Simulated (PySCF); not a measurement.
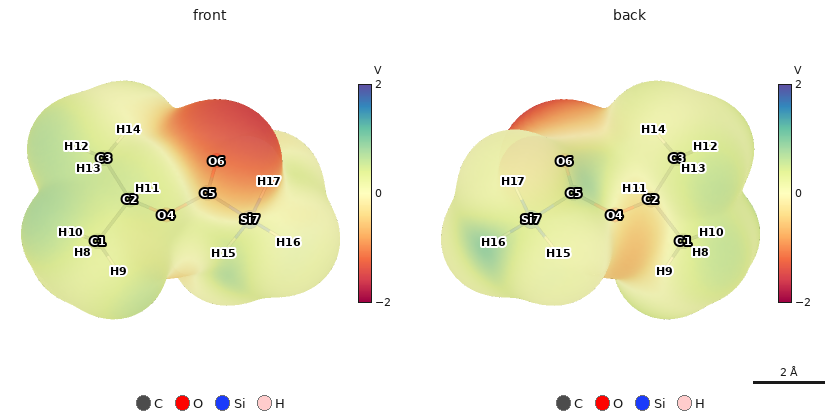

Figure. C4H10O2Si. The molecular electrostatic potential painted on the density surface at 0.001 e/bohr³, seen from the front and from behind; red is negative and blue positive.

Geometry: GFN2-xTB.

Theory: PBE0/def2-SVPD, SCF density, gas phase in PySCF.

```xyz
17

C    -1.3858   -1.5578   -0.5681
C    -0.9902   -0.3368    0.2481
C    -1.6886    0.9297   -0.2335
O     0.4365   -0.1777    0.1162
C     1.0995    0.4422    1.0910
O     0.5812    0.8762    2.0919
Si    2.9698    0.5289    0.6836
H    -1.1537   -1.3910   -1.6171
H    -0.8416   -2.4346   -0.2265
H    -2.4516   -1.7407   -0.4636
H    -1.2075   -0.4935    1.3129
H    -2.7644    0.8201   -0.1299
H    -1.4461    1.1136   -1.2780
H    -1.3652    1.7812    0.3604
H     3.1378    0.0435   -0.6825
H     3.6748   -0.3125    1.6490
H     3.3881    1.9211    0.8295
```

Which sites attract a positive test charge, and which a negative one?

A positive charge is drawn to the negative regions and a negative charge to the positive ones. The most negative region (about −1.5 V) lies over O6, the most positive (about +0.8 V) over Si7. O6 is a likely acceptor of a hydrogen bond.

Run time: the TDDFT PBE0/def2-SVPD run behind this (17 atoms in its input) took 92 s on one thread of Arm Neoverse N1, with a peak memory of 0.86 GiB. The host was shared, so the time is rough.
